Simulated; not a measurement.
# TiCl4 in a box, Cl2 in a box: relaxing the atoms

Aim: for TiCl4 in a box, Cl2 in a box, 2 runs in a chain (relaxing the atoms).

Method: DFT PBE+D3(BJ), scalar-relativistic, plane waves, PAW.

### 1 The system as given

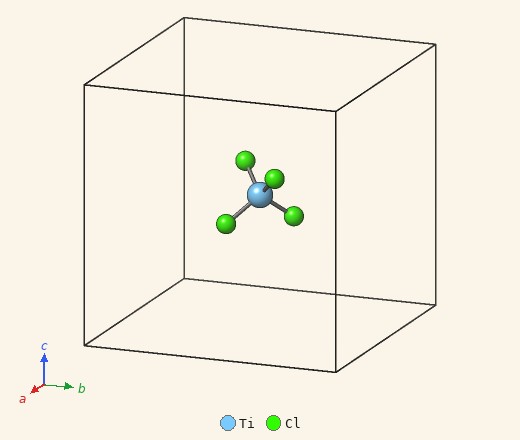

The starting structure, seen slightly off an axis (titanium blue, chlorine green).

As a file:

```cif
data_structure
_symmetry_space_group_name_H-M 'P-43m'
_symmetry_Int_Tables_number 215
_cell_length_a 13.0000
_cell_length_b 13.0000
_cell_length_c 13.0000
_cell_angle_alpha 90.000
_cell_angle_beta 90.000
_cell_angle_gamma 90.000
_cell_volume 2197.00
loop_
_atom_site_label
_atom_site_type_symbol
_atom_site_symmetry_multiplicity
_atom_site_Wyckoff_symbol
_atom_site_fract_x
_atom_site_fract_y
_atom_site_fract_z
_atom_site_occupancy
Ti1 Ti 1 b 0.50000 0.50000 0.50000 1
Cl1 Cl 4 e 0.59637 0.59637 0.59637 1
```

### 2 Relaxing the atoms: TiCl4 in a box, no spin

File input.yaml:

```yaml
crystal:
  lattice:
    - [13.0, 0.0, 0.0]
    - [0.0, 13.0, 0.0]
    - [0.0, 0.0, 13.0]
  atoms:
    - { symbol: Ti, position: [0.5, 0.5, 0.5] }
    - { symbol: Cl, position: [0.59637308, 0.59637308, 0.59637308] }
    - { symbol: Cl, position: [0.59637308, 0.40362692, 0.40362692] }
    - { symbol: Cl, position: [0.40362692, 0.59637308, 0.40362692] }
    - { symbol: Cl, position: [0.40362692, 0.40362692, 0.59637308] }
scf:
  occupations: { method: gaussian, width: 0.03 }
output:
  forces: true
  stress: false
  eigenvalues: true
  write_density: true
  write_potential: true
  elf: true
  volumetric_format: npy
hamiltonian:
  xc: pbe
  dispersion: d3bj
kpoints:
  mp_grid: { grid: [1, 1, 1] }
relax:
  f_tol: 0.01
```

The run is started by

```
dft run input.yaml --threads 8 --pin off --max-ram 24576MiB --backend cpu --events-out ev --progress --plain --runs-dir out
```

Standard output:

```text
Warning: RAYON_NUM_THREADS=8 ignored (pool sized by the plan → 8); use --threads N
Engine: dft, x86_64-unknown-linux-gnu
Pseudopotentials: kind: paw
Pseudopotential: Ti, paw, valence charge 12, recommended cutoff 420 eV (normal), Ti.paw
Pseudopotential: Cl, paw, valence charge 7, recommended cutoff 420 eV (normal), Cl.paw
Functional definition: PBE
  parameter kappa = 0.804
  parameter beta = 0.06672455060314922
  exchange = pbe_x(kappa = kappa, mu = beta*pi^2/3)
  correlation = pbe_c(beta = beta)
Crystal: 5 atoms, lattice volume = 2197.000 Å³
Basis set: ecut = 420 eV, 42931 PW (Γ), exchange–correlation on 180×180×180 points (8 copies of the dense FFT grid, shifted against one another)
Bands: 25, of which v1, the nominal top of the filled ones, is band 20 counted from 1 (19 counted from 0)
Symmetry: 24 space group operations
Space group: P-43m (ITA 215), of the structure as read, at distance tolerance 1.3e-4 Å
k-points: 1
Non-local potential: Ti, projectors of the file, l = 0: 3, l = 1: 2, l = 2: 3, l = 3: 1
Non-local potential: Cl, projectors of the file, l = 0: 2, l = 1: 2, l = 2: 2
PAW form: soft (Blöchl's): semilocal exchange-correlation on the pseudo side does not see the compensation charge
PAW one-centre angular grid: Ti, 590 points (default); XC on 64 Gauss nodes
PAW one-centre angular grid: Cl, 110 points (default); XC on 64 Gauss nodes
Initial density: superposition of atomic densities (neutral atoms: chi_scale 0, normalization atom), corrected by the library's trained network
Initial wavefunctions: pseudopotential atomic-orbital guess
Functional: x = pbe(κ = 0.804, μ = 0.2195149727645171), c = pbe(β = 0.06672455060314922)
SCF iter   1: F=—  HF=-6825.903600 eV  |F-HF|=—  |Δ(HF+E_count)|=         —  Δρ=4.31e-4  dr2=3.73e-3  ethr=1.77e-3  ⟨swp⟩=6.0  Hψ=118  notcnv=0
preconditioner: auto → Resta (q_TF=auto, 1.399 Å⁻¹)  ε∞=1.3  [insulator: Δε(μ)=3.706 eV  Ē_g=8.015 eV  σ=0.030 eV  W_gap=1.00  n_scr=92 (ndim 8)  ℏωp=4.5 eV  f_vac=0.887  D(μ)=0.00/eV (n_scr^D=0)  ε∞_Penn≈1.3  vacuum switching on, ρ_ref=4.7e-3 e/Å³]
SCF iter   2: F=—  HF=-6825.908000 eV  |F-HF|=—  |Δ(HF+E_count)|=   4.40e-3  Δρ=2.07e-4  dr2=5.93e-4  ethr=9.33e-6  ⟨swp⟩=2.0  Hψ=56  notcnv=0  defer=1
SCF iter   3: F=—  HF=-6825.910571 eV  |F-HF|=—  |Δ(HF+E_count)|=   2.57e-3  Δρ=7.11e-5  dr2=1.15e-4  ethr=1.48e-6  ⟨swp⟩=2.0  Hψ=36  notcnv=0  defer=1
SCF iter   4: F=—  HF=-6825.911144 eV  |F-HF|=—  |Δ(HF+E_count)|=   5.73e-4  Δρ=9.55e-5  dr2=4.41e-4  ethr=2.89e-7  ⟨swp⟩=2.0  Hψ=44  notcnv=0  defer=1  recentre
SCF iter   5: F=—  HF=-6825.911096 eV  |F-HF|=—  |Δ(HF+E_count)|=   4.83e-5  Δρ=1.36e-5  dr2=3.19e-6  ethr=2.89e-7  ⟨swp⟩=2.0  Hψ=33  notcnv=0  defer=1
SCF iter   6: F=-6825.911102 eV  HF=-6825.911103 eV  |F-HF|=1.89e-7  |Δ(HF+E_count)|=   7.01e-6  Δρ=4.22e-6  dr2=9.63e-7  ethr=6.25e-9  ⟨swp⟩=14.0  Hψ=202  notcnv=0
SCF 1 converged in 6 iterations: F = -6825.911102 eV  dr2 = 9.63e-7
relax step   1: F+E_penalty+E_count = -6825.91110239 eV  Δ(F+E_penalty+E_count) = +0.000e0 eV  max|allowed force component| = 1.207e-1 eV/Å  Δτ_max = 0.0000 Å  (6 SCF iters, dr2 threshold 2.50e-6 eV, accepted)
Initial density: handed on by an earlier stage of this run
Initial wavefunctions: those handed on with the density
iter 1 solved again at ethr=4.09e-5 eV; its pass at ethr=3.10e-3 eV (dr2=1.64e-2 eV) is discarded
SCF iter   1: F=—  HF=-6825.918091 eV  |F-HF|=—  |Δ(HF+E_count)|=         —  Δρ=5.45e-4  dr2=1.67e-2  ethr=4.09e-5  ⟨swp⟩=2.0  Hψ=78  notcnv=0  defer=1
preconditioner: auto → Resta (q_TF=auto, 1.399 Å⁻¹)  ε∞=1.3  [insulator: Δε(μ)=3.720 eV  Ē_g=8.002 eV  σ=0.030 eV  W_gap=1.00  n_scr=92 (ndim 8)  ℏωp=4.5 eV  f_vac=0.886  D(μ)=0.00/eV (n_scr^D=0)  ε∞_Penn≈1.3  vacuum switching on, ρ_ref=4.6e-3 e/Å³]
SCF iter   2: F=—  HF=-6825.926518 eV  |F-HF|=—  |Δ(HF+E_count)|=   8.43e-3  Δρ=1.35e-3  dr2=8.33e-2  ethr=4.09e-5  ⟨swp⟩=3.0  Hψ=51  notcnv=0  defer=1  recentre
SCF iter   3: F=—  HF=-6825.915868 eV  |F-HF|=—  |Δ(HF+E_count)|=   1.06e-2  Δρ=7.41e-5  dr2=2.22e-4  ethr=4.09e-5  ⟨swp⟩=3.0  Hψ=44  notcnv=0  defer=1
SCF iter   4: F=—  HF=-6825.915844 eV  |F-HF|=—  |Δ(HF+E_count)|=   2.42e-5  Δρ=2.22e-5  dr2=1.18e-5  ethr=5.55e-7  ⟨swp⟩=2.0  Hψ=38  notcnv=0  defer=1
iter 5 did not close the SCF: its close was put off until two iterations running show no level that it waits for move by more than its bar (scf_convergence_deferred on its scf_iter line)
SCF iter   5: F=-6825.915844 eV  HF=-6825.915844 eV  |F-HF|=9.29e-8  |Δ(HF+E_count)|=   5.25e-7  Δρ=7.06e-6  dr2=4.47e-7  ethr=2.28e-9  ⟨swp⟩=14.0  Hψ=198  notcnv=0
iter 6 did not close the SCF: its close was put off until two iterations running show no level that it waits for move by more than its bar (scf_convergence_deferred on its scf_iter line)
SCF iter   6: F=-6825.915844 eV  HF=-6825.915844 eV  |F-HF|=5.10e-9  |Δ(HF+E_count)|=   1.82e-7  Δρ=2.44e-6  dr2=6.61e-8  ethr=1.12e-9  ⟨swp⟩=7.0  Hψ=157  notcnv=0
SCF iter   7: F=-6825.915844 eV  HF=-6825.915844 eV  |F-HF|=6.87e-10  |Δ(HF+E_count)|=   2.19e-8  Δρ=3.01e-7  dr2=1.78e-9  ethr=1.65e-10  ⟨swp⟩=7.0  Hψ=155  notcnv=0
SCF 2 converged in 7 iterations: F = -6825.915844 eV  dr2 = 1.78e-9
relax step   2: F+E_penalty+E_count = -6825.91584389 eV  Δ(F+E_penalty+E_count) = -4.741e-3 eV  max|allowed force component| = 2.103e-3 eV/Å  Δτ_max = 0.0112 Å  (7 SCF iters, dr2 threshold 9.11e-7 eV, accepted)
iter 1 solved again at ethr=5.70e-12 eV; its pass at ethr=3.10e-3 eV (dr2=2.28e-9 eV) is discarded
SCF iter   1: F=—  HF=-6825.915856 eV  |F-HF|=—  |Δ(HF+E_count)|=         —  Δρ=3.46e-7  dr2=2.21e-9  ethr=5.70e-12  ⟨swp⟩=1.0  Hψ=74  notcnv=0
preconditioner: auto → Resta (q_TF=auto, 1.399 Å⁻¹)  ε∞=1.3  [insulator: Δε(μ)=3.658 eV  Ē_g=7.953 eV  σ=0.030 eV  W_gap=1.00  n_scr=92 (ndim 8)  ℏωp=4.5 eV  f_vac=0.886  D(μ)=0.00/eV (n_scr^D=0)  ε∞_Penn≈1.3  vacuum switching on, ρ_ref=4.6e-3 e/Å³]
SCF iter   2: F=-6825.915844 eV  HF=-6825.915844 eV  |F-HF|=7.45e-9  |Δ(HF+E_count)|=   1.24e-5  Δρ=4.44e-7  dr2=8.33e-9  ethr=5.52e-12  ⟨swp⟩=7.0  Hψ=140  notcnv=0
SCF 3 converged in 2 iterations: F = -6825.915844 eV  dr2 = 8.33e-9
relax step   3: F+E_penalty+E_count = -6825.91584388 eV  Δ(F+E_penalty+E_count) = +5.557e-9 eV  max|allowed force component| = 2.159e-3 eV/Å  Δτ_max = 0.0000 Å  (2 SCF iters, accepted)
WARN: The output density's exchange-correlation potential varies sharply where the density is thin. Do not read a vacuum level from v_tot or v_xc, or from such a field of the output density. On a cell that repeats whose density bears no net charge and no dipole along the vacuum's axis use v_es (v_loc + v_h of the components); under efield.dipole_correction with no amplitude use v_es + v_field, which holds any external_charges[].barrier, or the levels of the report's work_function block, which leave it out; under a non-zero efield.amplitude the vacuum is tilted and has no level; on a cell that repeats and bears such a dipole with no correction it is tilted too, and efield.dipole_correction with no amplitude gives each side of its ramp a level where efield: is served; in a cell that repeats whose density bears a net charge (total_charge, or a fill off its count) it is curved and has none; of a slab under crystal.periodic whose density bears no net charge use v_es, which has a level on each side, short of where the two are joined; of another it falls or rises all the way out and has none; of a slab beside external_charges read slab_vacuum_level instead, which it has where they leave it neutral. The grid or the basis barely resolves most such structure, and the values can differ between equally converged runs; as a rule a tighter scf.convergence.dr2_threshold does not remove it. Where the density itself ripples (under the LDA too) a higher basis.ecutwfc lessens it. The files hold the spikes' plane waves up to the density's cutoff. Files: v_tot_of_output_density and the like, and their columns of v_z.tsv (output.write_potential); v_xc_of_output_density and the like, and their columns of v_comp_z.tsv (output.write_potential_components). Measured: with its Gaussian average of σ = 0.25 Å subtracted twice, the exchange-correlation potential is over 0.1 eV at 15 of the grid points where the equally averaged density (valence and model cores) is under 1e-3 e/Å³, and 0.160 eV at the most among them, at an averaged density of 9.9e-8 e/Å³. The input density's (outcome.potential() and, of a run that writes arrays, v_tot and v_xc) is over 0.1 eV, so measured, at 3 points of its own thin density, 0.132 eV at the most. See output.write_potential in the manual, Limitations
SCF converged after 2 iterations
Free energy (F): -6825.915844 eV
Harris-Foulkes:  -6825.915844 eV  (|F-HF|=7.45e-9)
Internal energy: -6825.915844 eV  (E = F + TS)
E sigma→0 (E₀):  -6825.915844 eV
Fermi energy:    -5.893730 eV
--- Per-component energies (eV) ---
  E_band       = -734.147563
  E_kinetic    = 912.049800
  E_local      = -8224.668608  (includes V_loc(G=0)·N_el)
  E_nonlocal   = 119.143664
  E_hartree    = 3610.672584
  E_xc         = -523.497053
  E_vxc        = -606.403070  (∫ρ·V_xc dr)
  E_paw        = -3682.920954  (= ΣΔE_a)
  E_vpaw       = -155.619918  (= ΣTr[D̂ρ^β])
  E_aug_tail   = 0.000482  (compensation charges beyond the density's cutoff)
  E_ewald      = 963.533210
  E_disp       = -0.228968  (pairwise vdW)
  E_smearing   = -0.000000  (= −TS)
  E_closure    = -0.000000  (closes the sum)
  Σ components = -6825.915844   (vs F -6825.915844, Δ=0.00e0)
--- Forces (eV/Å), atoms counted from 1 ---
  atom   1  Ti    -0.00000000     0.00000000     0.00000000
  atom   2  Cl     0.00215931     0.00215931     0.00215931
  atom   3  Cl     0.00215931    -0.00215931    -0.00215931
  atom   4  Cl    -0.00215931     0.00215931    -0.00215931
  atom   5  Cl    -0.00215931    -0.00215931     0.00215931
  max |Σ_I F_I| component: 0.00e0 eV/Å
--- Band table (eV) ---
  k-point 0: bands = ["-63.3837", "-39.6561", "-39.6561", "-39.6561", "-20.4548", "-20.1730", "-20.1730", "-20.1730", "-9.5996", "-9.2274", "-9.2274", "-9.2274", "-8.8701", "-8.8701", "-8.5191", "-8.5191", "-8.5191", "-7.7229", "-7.7229", "-7.7229", "-4.0647", "-4.0647", "-3.2777", "-3.2777", "-3.2777"]
--- Relaxed structure (3 steps of the walk, 3 accepted, 0 SCFs on fresh bases) ---
  F+E_penalty+E_count = -6825.91584388 eV   max|allowed force component| = 2.159e-3 eV/Å
  atoms:
    - { symbol: Ti, position: [0.5, 0.5, 0.5] }
    - { symbol: Cl, position: [0.5968699947928177, 0.5968699947928177, 0.5968699947928177] }
    - { symbol: Cl, position: [0.5968699947928177, 0.4031300052071824, 0.4031300052071824] }
    - { symbol: Cl, position: [0.4031300052071824, 0.5968699947928177, 0.4031300052071824] }
    - { symbol: Cl, position: [0.4031300052071824, 0.4031300052071824, 0.5968699947928177] }
```

Run time: 6.2 s. Hardware: 8 threads of Intel Xeon Platinum 8488C (Sapphire Rapids), shared host; peak memory 1.3 GiB.

The steps of the relaxation:

| step | energy from step 1 (eV/cell) | largest force component (eV/Å) |
| --- | --- | --- |
| 1 | 0.0000 | 0.1207 |
| 2 | -0.0047 | 0.0021 |
| 3 | -0.0047 | 0.0022 |

Step 1 is the start.

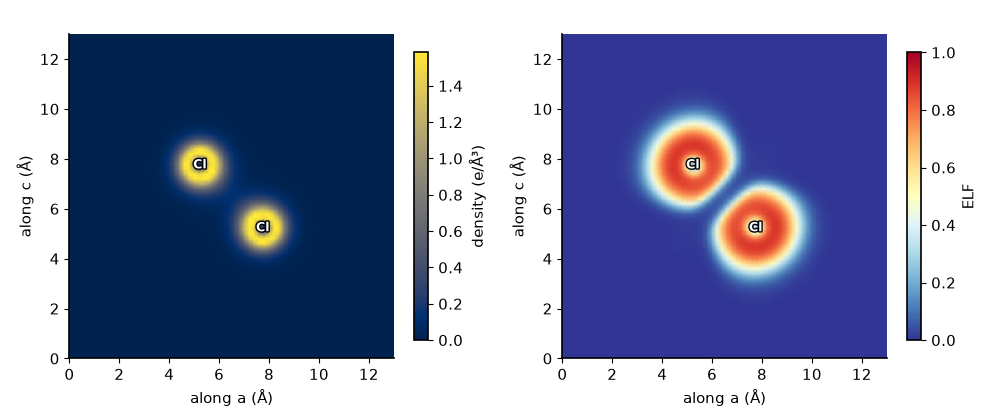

Density (left) and ELF (right) in a lattice plane of the grid's cell (edges 13.00 and 13.00 Å, at 0.403 of the third edge), which holds Cl. Only atoms in the plane are labelled; the density scale stops at 1.58 e/Å³. Both are smooth fields of the valence electrons: close to the nuclei they are not physical.

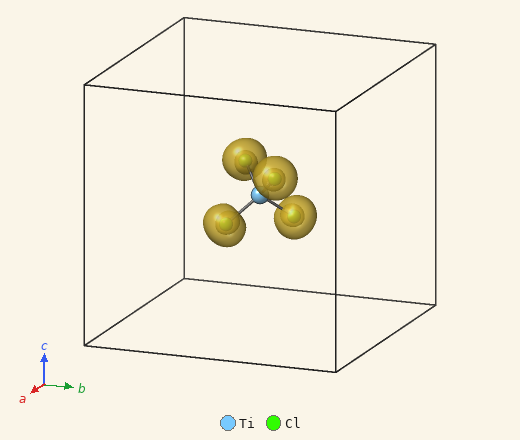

Surface of ELF = 0.83, drawn in one cell.

Outside the cores ELF peaks at 0.89 beside Cl, off the lines to its neighbours, 0.8 Å from Cl.

### 3 Relaxing the atoms: Cl2 in a box

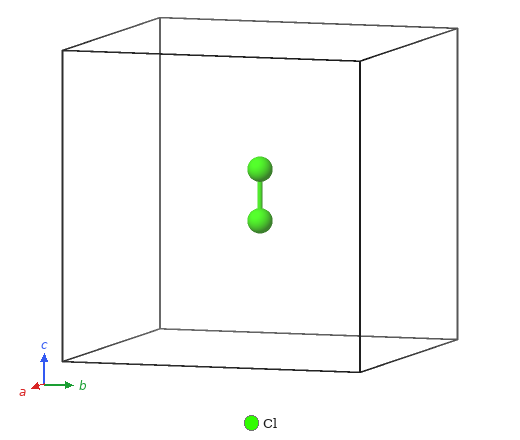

The structure of this step (chlorine green).

File input.yaml:

```yaml
crystal:
  lattice:
    - [12.0, 0.0, 0.0]
    - [0.0, 12.0, 0.0]
    - [0.0, 0.0, 12.0]
  atoms:
    - { symbol: Cl, position: [0.5, 0.5, 0.41708333] }
    - { symbol: Cl, position: [0.5, 0.5, 0.58291667] }
scf:
  occupations: { method: gaussian, width: 0.03 }
output:
  forces: true
  stress: false
  eigenvalues: true
hamiltonian:
  xc: pbe
  dispersion: d3bj
kpoints:
  mp_grid: { grid: [1, 1, 1] }
relax:
  f_tol: 0.01
```

The run is started by

```
dft run input.yaml --threads 8 --pin off --max-ram 24576MiB --backend cpu --events-out ev --progress --plain --runs-dir out
```

Standard output:

```text
Warning: RAYON_NUM_THREADS=8 ignored (pool sized by the plan → 8); use --threads N
[... 8 set-up lines as earlier in the session ...]
Crystal: 2 atoms, lattice volume = 1728.000 Å³
Basis set: ecut = 420 eV, 33833 PW (Γ), exchange–correlation on 162×162×162 points (8 copies of the dense FFT grid, shifted against one another)
Bands: 11, of which v1, the nominal top of the filled ones, is band 7 counted from 1 (6 counted from 0)
Symmetry: 16 space group operations
Space group: P4/mmm (ITA 123), of the structure as read, at distance tolerance 1.2e-4 Å
k-points: 1
[... 6 set-up lines as earlier in the session ...]
SCF iter   1: F=—  HF=-2158.914504 eV  |F-HF|=—  |Δ(HF+E_count)|=         —  Δρ=2.15e-4  dr2=1.74e-4  ethr=1.77e-3  ⟨swp⟩=8.0  Hψ=85  notcnv=0
preconditioner: auto → Resta (q_TF=auto, 1.223 Å⁻¹)  ε∞=1.1  [insulator: Δε(μ)=3.031 eV  Ē_g=8.352 eV  σ=0.030 eV  W_gap=1.00  n_scr=56 (ndim 8)  ℏωp=2.8 eV  f_vac=0.918  D(μ)=0.00/eV (n_scr^D=0)  ε∞_Penn≈1.1  vacuum switching on, ρ_ref=5.1e-3 e/Å³]
SCF iter   2: F=—  HF=-2158.914761 eV  |F-HF|=—  |Δ(HF+E_count)|=   2.57e-4  Δρ=1.14e-4  dr2=4.50e-5  ethr=1.24e-6  ⟨swp⟩=3.0  Hψ=31  notcnv=0
SCF iter   3: F=—  HF=-2158.914947 eV  |F-HF|=—  |Δ(HF+E_count)|=   1.86e-4  Δρ=2.27e-5  dr2=9.99e-6  ethr=3.22e-7  ⟨swp⟩=4.0  Hψ=24  notcnv=0
iter 4 did not close the SCF: its close was put off for the readings that it lacked (scf_convergence_deferred on its scf_iter line)
SCF iter   4: F=-2158.914947 eV  HF=-2158.914947 eV  |F-HF|=5.13e-7  |Δ(HF+E_count)|=   1.11e-7  Δρ=6.11e-6  dr2=2.48e-7  ethr=7.14e-8  ⟨swp⟩=2.0  Hψ=16  notcnv=0
iter 5 did not close the SCF: its close was put off for the readings that it lacked (scf_convergence_deferred on its scf_iter line)
SCF iter   5: F=-2158.914947 eV  HF=-2158.914947 eV  |F-HF|=5.61e-8  |Δ(HF+E_count)|=   4.90e-7  Δρ=2.55e-6  dr2=5.62e-8  ethr=1.77e-9  ⟨swp⟩=2.0  Hψ=19  notcnv=0
SCF iter   6: F=-2158.914947 eV  HF=-2158.914947 eV  |F-HF|=6.32e-11  |Δ(HF+E_count)|=   6.85e-8  Δρ=2.61e-7  dr2=8.10e-10  ethr=4.02e-10  ⟨swp⟩=11.0  Hψ=66  notcnv=0
SCF 1 converged in 6 iterations: F = -2158.914947 eV  dr2 = 8.10e-10
relax step   1: F+E_penalty+E_count = -2158.91494733 eV  Δ(F+E_penalty+E_count) = +0.000e0 eV  max|allowed force component| = 2.699e-1 eV/Å  Δτ_max = 0.0000 Å  (6 SCF iters, dr2 threshold 2.50e-6 eV, accepted)
[... 2 set-up lines as earlier in the session ...]
iter 1 solved again at ethr=2.18e-6 eV; its pass at ethr=3.10e-3 eV (dr2=3.05e-4 eV) is discarded
SCF iter   1: F=—  HF=-2158.916916 eV  |F-HF|=—  |Δ(HF+E_count)|=         —  Δρ=2.07e-4  dr2=3.76e-4  ethr=2.18e-6  ⟨swp⟩=4.0  Hψ=58  notcnv=0
preconditioner: auto → Resta (q_TF=auto, 1.223 Å⁻¹)  ε∞=1.1  [insulator: Δε(μ)=2.958 eV  Ē_g=8.324 eV  σ=0.030 eV  W_gap=1.00  n_scr=56 (ndim 8)  ℏωp=2.8 eV  f_vac=0.919  D(μ)=0.00/eV (n_scr^D=0)  ε∞_Penn≈1.1  vacuum switching on, ρ_ref=5.0e-3 e/Å³]
SCF iter   2: F=—  HF=-2158.916790 eV  |F-HF|=—  |Δ(HF+E_count)|=   1.25e-4  Δρ=7.18e-5  dr2=4.39e-5  ethr=2.18e-6  ⟨swp⟩=2.0  Hψ=16  notcnv=0
SCF iter   3: F=—  HF=-2158.916782 eV  |F-HF|=—  |Δ(HF+E_count)|=   7.86e-6  Δρ=3.61e-5  dr2=7.40e-6  ethr=3.14e-7  ⟨swp⟩=2.0  Hψ=16  notcnv=0
SCF iter   4: F=-2158.916782 eV  HF=-2158.916782 eV  |F-HF|=2.00e-8  |Δ(HF+E_count)|=   7.67e-7  Δρ=2.08e-6  dr2=2.96e-8  ethr=3.25e-8  ⟨swp⟩=13.0  Hψ=66  notcnv=0
SCF 2 converged in 4 iterations: F = -2158.916782 eV  dr2 = 2.96e-8
relax step   2: F+E_penalty+E_count = -2158.91678153 eV  Δ(F+E_penalty+E_count) = -1.834e-3 eV  max|allowed force component| = 2.151e-2 eV/Å  Δτ_max = 0.0063 Å  (4 SCF iters, dr2 threshold 4.55e-6 eV, accepted)
SCF iter   1: F=—  HF=-2158.916820 eV  |F-HF|=—  |Δ(HF+E_count)|=         —  Δρ=1.88e-5  dr2=2.97e-6  ethr=2.12e-7  ⟨swp⟩=2.0  Hψ=32  notcnv=0
preconditioner: auto → Resta (q_TF=auto, 1.223 Å⁻¹)  ε∞=1.1  [insulator: Δε(μ)=2.949 eV  Ē_g=8.329 eV  σ=0.030 eV  W_gap=1.00  n_scr=56 (ndim 8)  ℏωp=2.8 eV  f_vac=0.919  D(μ)=0.00/eV (n_scr^D=0)  ε∞_Penn≈1.1  vacuum switching on, ρ_ref=5.0e-3 e/Å³]
SCF iter   2: F=—  HF=-2158.916794 eV  |F-HF|=—  |Δ(HF+E_count)|=   2.61e-5  Δρ=7.04e-6  dr2=3.66e-7  ethr=2.12e-8  ⟨swp⟩=2.0  Hψ=24  notcnv=0
SCF iter   3: F=-2158.916794 eV  HF=-2158.916794 eV  |F-HF|=2.49e-9  |Δ(HF+E_count)|=   1.65e-8  Δρ=3.31e-6  dr2=6.17e-8  ethr=7.14e-10  ⟨swp⟩=7.0  Hψ=55  notcnv=0
SCF 3 converged in 3 iterations: F = -2158.916794 eV  dr2 = 6.17e-8
relax step   3: F+E_penalty+E_count = -2158.91679386 eV  Δ(F+E_penalty+E_count) = -1.233e-5 eV  max|allowed force component| = 3.750e-4 eV/Å  Δτ_max = 0.0006 Å  (3 SCF iters, accepted)
SCF converged after 3 iterations
Free energy (F): -2158.916794 eV
Harris-Foulkes:  -2158.916794 eV  (|F-HF|=2.49e-9)
Internal energy: -2158.916794 eV  (E = F + TS)
E sigma→0 (E₀):  -2158.916794 eV
Fermi energy:    -5.599752 eV
--- Per-component energies (eV) ---
  E_band       = -175.124423
  E_kinetic    = 319.082519
  E_local      = -1737.292708  (includes V_loc(G=0)·N_el)
  E_nonlocal   = 57.294998
  E_hartree    = 709.893195
  E_xc         = -211.832446
  E_vxc        = -240.731201  (∫ρ·V_xc dr)
  E_paw        = -1318.071673  (= ΣΔE_a)
  E_vpaw       = 6.734648  (= ΣTr[D̂ρ^β])
  E_aug_tail   = 0.000183  (compensation charges beyond the density's cutoff)
  E_ewald      = 22.037619
  E_disp       = -0.028481  (pairwise vdW)
  E_smearing   = -0.000000  (= −TS)
  E_closure    = 0.000000  (closes the sum)
  Σ components = -2158.916794   (vs F -2158.916794, Δ=0.00e0)
--- Forces (eV/Å), atoms counted from 1 ---
  atom   1  Cl     0.00000000     0.00000000    -0.00037505
  atom   2  Cl     0.00000000    -0.00000000     0.00037505
  max |Σ_I F_I| component: 5.42e-20 eV/Å
--- Band table (eV) ---
  k-point 0: bands = ["-23.2495", "-19.0766", "-11.7154", "-9.6860", "-9.6860", "-7.0744", "-7.0744", "-4.1253", "-0.2988", "0.7291", "0.8262"]
--- Relaxed structure (3 steps of the walk, 3 accepted, 0 SCFs on fresh bases) ---
  F+E_penalty+E_count = -2158.91679386 eV   max|allowed force component| = 3.750e-4 eV/Å
  atoms:
    - { symbol: Cl, position: [0.5, 0.5, 0.41650750801635994] }
    - { symbol: Cl, position: [0.5, 0.5, 0.58349249198364] }
```

It took 3.5 s on 8 threads of Intel Xeon Platinum 8488C (Sapphire Rapids), shared host; peak memory 0.9 GiB.

The steps of the relaxation:

```csv
step,E - E(step 1) (eV/cell),largest force component (eV/Å)
1,0.0000,0.2699
2,-0.0018,0.0215
3,-0.0018,0.0004
```

Step 1 is the start.

### 4 Results

```
step          system  energy (eV)  gap on the mesh (eV)   time
   2  TiCl4 in a box    -6825.916                  3.66  6.2 s
   3    Cl2 in a box    -2158.917                  2.95  3.5 s
```

Totals of different systems or levels have different zeros; only balanced differences at one level mean anything.

**Reading.** The values hold for the settings typed; their convergence was not tested in this session.

These are semilocal Kohn-Sham gaps, which aren't the measured quantity. Such gaps usually fall short of the measured ones.
